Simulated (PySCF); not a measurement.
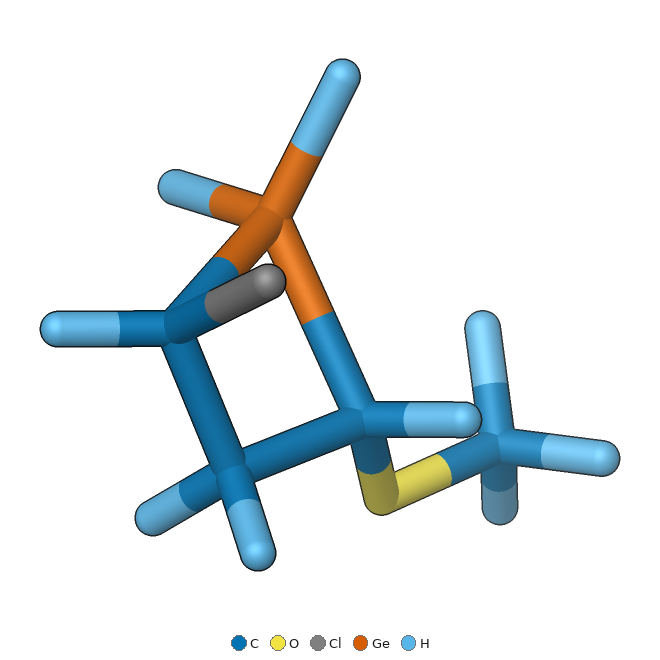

The geometry was computed by an optimisation with GFN2-xTB. No frequency run is at hand to confirm it as a minimum. Level of theory: B3LYP/def2-SVPD, gas phase (PySCF 2.14.0). Excitations: vertical, linear response.

Predict the main results.

The species is C4H9ClGeO (`CO[C@@H]1C[C@@H](Cl)[GeH2]1`).
- dipole moment: 1.79 D
- HOMO energy (Kohn–Sham orbital): −6.76 eV
- LUMO energy (Kohn–Sham orbital): −0.54 eV
- HOMO–LUMO gap: 6.22 eV
- mean static polarisability: 97.9 bohr³
- lowest vertical singlet excitation: 5.52 eV
- its oscillator strength: 0.072

The geometry is semi-empirical. Around Ge such bond lengths and angles can be off by a tenth of an ångström or more and by several degrees, and values that hang on the shape move with them.

Run time: the TDDFT B3LYP/def2-SVPD run behind this (16 atoms in its input) took 1.7 min of wall time on one thread of Arm Neoverse N1, with a peak memory of 0.96 GiB. The host was shared with other jobs, which can slow a run.
